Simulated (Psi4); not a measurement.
## Single-point calculation of OF2 (charge +1)

- system: OF2, charge +1, multiplicity 2
- method: OMP2/cc-pVTZ, UHF (Psi4 1.11)

A bond length was changed on purpose from its optimised value. The run did not end well.

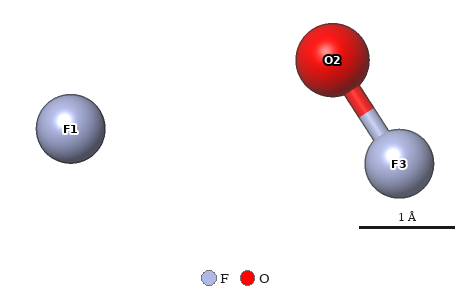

Fig. 1: The input geometry (ball-and-stick view, seen on its broad side; atoms are numbered from 1 in the order of the input). Sticks are drawn by distance; a stretched bond gets none, so the picture shows separate pieces.

### Input file (f2o.py)
```python
import psi4

psi4.set_memory('2200 MB')
psi4.set_num_threads(1)
psi4.core.set_output_file('run.log', False)

molecule = psi4.geometry("""
1 2
F      2.023662    -1.286065     0.974693
O      0.000640     0.505210     0.055670
F     -0.920840    -0.196190    -0.529090
units angstrom
symmetry c1
""")

psi4.set_options({
    'basis': 'cc-pVTZ',
    'reference': 'uhf',
    'puream': True,
    'e_convergence': 1e-09,
    'd_convergence': 1e-08,
    'scf_type': 'pk',
    'num_frozen_docc': 3,
    'maxiter': 100,
    'soscf': True,
    'soscf_start_convergence': 0.001,
})

e = psi4.energy("omp2", molecule=molecule)
print('E =', round(e, 9))
```

Run on 1 thread of Intel Xeon @ 2.60GHz (Ice Lake), 24 GiB of memory available, shared host.

Run as:
```bash
python f2o.py
```

### What the program printed
```
=> Loading Basis Set <=

    Name: CC-PVTZ
    Role: ORBITAL
    Keyword: BASIS

         ---------------------------------------------------------
                                   SCF
                              UHF Reference
                        1 Threads,   2098 MiB Core
         ---------------------------------------------------------

  ==> Geometry <==

    Molecular point group: c1
    Full point group: Cs

    Geometry (in Angstrom), charge = 1, multiplicity = 2:

       Center              X                  Y                   Z               Mass
    ------------   -----------------  -----------------  -----------------  -----------------
         F            1.819106094305    -0.918355659362    -0.000000000000    18.998403162730
         O           -0.396230020792     0.881136855150    -0.000000000000    15.994914619570
         F           -1.485516723768     0.176519166812     0.000000000000    18.998403162730

  Running in c1 symmetry.

  Rotational constants: A =      1.59964  B =      0.13400  C =      0.12365 [cm^-1]
  Rotational constants: A =  47956.05496  B =   4017.33733  C =   3706.81306 [MHz]
  Nuclear repulsion =   55.030910770348463

  Charge       = 1
  Multiplicity = 2
  Electrons    = 25
  Nalpha       = 13
  Nbeta        = 12

  ==> Algorithm <==

  SCF Algorithm Type is PK.
  DIIS enabled.
  MOM disabled.
  Fractional occupation disabled.
  Guess Type is SAD.
  Energy threshold   = 1.00e-09
  Density threshold  = 1.00e-08
  Integral threshold = 1.00e-12

  ==> Primary Basis <==

  Basis Set: CC-PVTZ
    Blend: CC-PVTZ
    Number of shells: 30
    Number of basis functions: 90
    Number of Cartesian functions: 105
    Spherical Harmonics?: true
    Max angular momentum: 3

  ==> Integral Setup <==

  Using in-core PK algorithm.
   Calculation information:
      Number of atoms:                   3
      Number of AO shells:              30
      Number of primitives:             78
      Number of atomic orbitals:       105
      Number of basis functions:        90

      Integral cutoff                 1.00e-12
      Number of threads:                 1

  Performing in-core PK
  Using 16773120 doubles for integral storage.
  We computed 82787 shell quartets total.
  Whereas there are 108345 unique shell quartets.

  ==> DiskJK: Disk-Based J/K Matrices <==

    J tasked:                  Yes
    K tasked:                  Yes
    wK tasked:                  No
    Memory [MiB]:             1573
    Schwarz Cutoff:          1E-12

  Minimum eigenvalue in the overlap matrix is 9.4392195534E-03.
  Reciprocal condition number of the overlap matrix is 2.7006768917E-03.
    Using symmetric orthogonalization.

  ==> Pre-Iterations <==

  SCF Guess: Superposition of Atomic Densities via on-the-fly atomic UHF (no occupation information).

   -------------------------
    Irrep   Nso     Nmo
   -------------------------
     A         90      90
   -------------------------
    Total      90      90
   -------------------------

  ==> Iterations <==

                        Total Energy        Delta E     RMS |[F,P]|

   @UHF iter SAD:  -272.32877064565918   -2.72329e+02   0.00000e+00
   @UHF iter   1:  -272.03444139093159    2.94329e-01   1.14106e-02 DIIS/ADIIS
   @UHF iter   2:  -263.01309141898241    9.02135e+00   3.64926e-02 DIIS/ADIIS
   @UHF iter   3:  -272.44272791719806   -9.42964e+00   6.17263e-03 DIIS/ADIIS
   @UHF iter   4:  -272.72672174960775   -2.83994e-01   9.10051e-03 DIIS/ADIIS
   @UHF iter   5:  -272.82440770521555   -9.76860e-02   7.26619e-03 DIIS/ADIIS
   @UHF iter   6:  -272.90346338519055   -7.90557e-02   5.23875e-03 DIIS/ADIIS
   @UHF iter   7:  -272.97306581360857   -6.96024e-02   2.36970e-03 DIIS/ADIIS
   @UHF iter   8:  -272.99652725096786   -2.34614e-02   6.01013e-04 DIIS/ADIIS
   @UHF iter   9:  -273.00342852092473   -6.90127e-03   5.92047e-04 SOSCF, nmicro=5
   @UHF iter  10:  -272.98459938371019    1.88291e-02   6.25445e-04 SOSCF, nmicro=5
Did not take a SOSCF step, using normal convergence methods
   @UHF iter  11:  -271.15142386743406    1.83318e+00   2.22493e-02 DIIS/ADIIS
   @UHF iter  12:  -273.00499737763823   -1.85357e+00   6.04913e-04 DIIS/ADIIS
   @UHF iter  13:  -272.99906888511396    5.92849e-03   5.22744e-04 SOSCF, nmicro=5
   @UHF iter  14:  -272.98341618607833    1.56527e-02   6.03864e-04 SOSCF, nmicro=5
Did not take a SOSCF step, using normal convergence methods
   @UHF iter  15:  -272.52307283925222    4.60343e-01   7.21183e-03 DIIS/ADIIS
   @UHF iter  16:  -272.99959112438023   -4.76518e-01   5.21162e-04 DIIS/ADIIS
   @UHF iter  17:  -272.99397605275891    5.61507e-03   4.16795e-04 SOSCF, nmicro=5
   @UHF iter  18:  -272.98009310020069    1.38830e-02   6.69236e-04 SOSCF, nmicro=5
   @UHF iter  19:  -273.00210076410428   -2.20077e-02   2.84602e-03 SOSCF, nmicro=5
   @UHF iter  20:  -272.98199784891949    2.01029e-02   1.13612e-03 DIIS/ADIIS
   @UHF iter  21:  -272.98523525175801   -3.23740e-03   6.11062e-04 DIIS/ADIIS
   @UHF iter  22:  -272.98031067686986    4.92457e-03   9.19369e-04 SOSCF, nmicro=5
   @UHF iter  23:  -273.00655530386234   -2.62446e-02   1.83991e-03 SOSCF, nmicro=5
   @UHF iter  24:  -272.98198521427440    2.45701e-02   1.07847e-03 DIIS/ADIIS
   @UHF iter  25:  -272.97948147777032    2.50374e-03   9.72355e-04 DIIS/ADIIS
   @UHF iter  26:  -272.98160666118628   -2.12518e-03   8.34477e-04 SOSCF, nmicro=5
   @UHF iter  27:  -273.02159911093037   -3.99924e-02   2.60240e-03 SOSCF, nmicro=5
   @UHF iter  28:  -272.97568952104922    4.59096e-02   1.64989e-03 DIIS/ADIIS
   @UHF iter  29:  -272.98288231443428   -7.19279e-03   7.28316e-04 DIIS/ADIIS
   @UHF iter  30:  -272.98423978762270   -1.35747e-03   6.79931e-04 SOSCF, nmicro=5
   @UHF iter  31:  -272.81421848391318    1.70021e-01   7.38633e-03 SOSCF, nmicro=5
   @UHF iter  32:  -272.96771508938838   -1.53497e-01   2.00987e-03 DIIS/ADIIS
   @UHF iter  33:  -272.98375977779915   -1.60447e-02   6.99455e-04 DIIS/ADIIS
   @UHF iter  34:  -272.99746314478131   -1.37034e-02   1.30551e-03 SOSCF, nmicro=5
   @UHF iter  35:  -272.97811699122212    1.93462e-02   1.13141e-03 DIIS/ADIIS
   @UHF iter  36:  -272.99470264583005   -1.65857e-02   1.04372e-03 DIIS/ADIIS
   @UHF iter  37:  -272.98144290700532    1.32597e-02   8.56717e-04 DIIS/ADIIS
   @UHF iter  38:  -272.97850098821471    2.94192e-03   1.07961e-03 SOSCF, nmicro=5
   @UHF iter  39:  -272.99509375837965   -1.65928e-02   9.04812e-04 DIIS/ADIIS
   @UHF iter  40:  -272.97916117508504    1.59326e-02   1.03660e-03 SOSCF, nmicro=5
   @UHF iter  41:  -272.99720864007543   -1.80475e-02   1.02947e-03 DIIS/ADIIS
   @UHF iter  42:  -272.97692579168108    2.02828e-02   1.25522e-03 DIIS/ADIIS
   @UHF iter  43:  -272.96919894397286    7.72685e-03   1.89350e-03 DIIS/ADIIS
   @UHF iter  44:  -272.97648689681711   -7.28795e-03   1.36914e-03 DIIS/ADIIS
   @UHF iter  45:  -272.97741489701826   -9.28000e-04   1.25581e-03 DIIS/ADIIS
   @UHF iter  46:  -272.97726625791694    1.48639e-04   1.25930e-03 DIIS/ADIIS
   @UHF iter  47:  -272.97790799892869   -6.41741e-04   1.19839e-03 DIIS/ADIIS
   @UHF iter  48:  -272.98229260910489   -4.38461e-03   8.66683e-04 DIIS/ADIIS
   @UHF iter  49:  -272.98525519536628   -2.96259e-03   7.66790e-04 SOSCF, nmicro=5
Did not take a SOSCF step, using normal convergence methods
   @UHF iter  50:  -272.25282853276912    7.32427e-01   1.48613e-02 DIIS/ADIIS
   @UHF iter  51:  -272.98662725125070   -7.33799e-01   6.24551e-04 DIIS/ADIIS
   @UHF iter  52:  -272.99019565644841   -3.56841e-03   7.33531e-04 SOSCF, nmicro=5
   @UHF iter  53:  -272.97184364994399    1.83520e-02   1.29735e-03 SOSCF, nmicro=5
   @UHF iter  54:  -272.98366359508918   -1.18199e-02   6.36837e-04 DIIS/ADIIS
   @UHF iter  55:  -272.99652357671494   -1.28600e-02   9.73746e-04 SOSCF, nmicro=5
   @UHF iter  56:  -272.97919312231164    1.73305e-02   9.61531e-04 SOSCF, nmicro=5
   @UHF iter  57:  -272.99643631909800   -1.72432e-02   1.16694e-03 SOSCF, nmicro=5
   @UHF iter  58:  -272.97862337436209    1.78129e-02   1.03924e-03 DIIS/ADIIS
   @UHF iter  59:  -272.99751117148571   -1.88878e-02   1.06710e-03 DIIS/ADIIS
[... 31 lines of further cycles ...]
   @UHF iter  91:  -272.98203805669760    2.56288e-04   2.66474e-04 SOSCF, nmicro=5
   @UHF iter  92:  -272.98377225788283   -1.73420e-03   5.89619e-04 SOSCF, nmicro=5
   @UHF iter  93:  -272.97992753303515    3.84472e-03   5.78694e-04 SOSCF, nmicro=5
   @UHF iter  94:  -272.98261736546976   -2.68983e-03   4.36867e-04 SOSCF, nmicro=5
   @UHF iter  95:  -272.98326515352801   -6.47788e-04   1.70266e-04 SOSCF, nmicro=5
   @UHF iter  96:  -272.98324085222919    2.43013e-05   2.19078e-04 SOSCF, nmicro=5
   @UHF iter  97:  -272.98319769533992    4.31569e-05   1.15791e-04 SOSCF, nmicro=5
   @UHF iter  98:  -272.98288788556312    3.09810e-04   4.69216e-04 SOSCF, nmicro=5
   @UHF iter  99:  -272.98213664562627    7.51240e-04   3.16665e-04 SOSCF, nmicro=5
   @UHF iter 100:  -272.98290302278633   -7.66377e-04   7.38110e-05 SOSCF, nmicro=5

PsiException: Could not converge SCF iterations in 100 iterations.

  Failed to converge.
```

### Standard output
```
psi4.driver.p4util.exceptions.SCFConvergenceError: Could not converge SCF iterations in 100 iterations.
```

### What the run reported

```csv
quantity,value
outcome,not converged
wall time,58 s
peak memory,0.35 GiB
```

### Diagnosis

The run did not converge: “psi4.driver.p4util.exceptions.SCFConvergenceError: Could not converge SCF iterations in 100 iterations.” Its last values are not results.
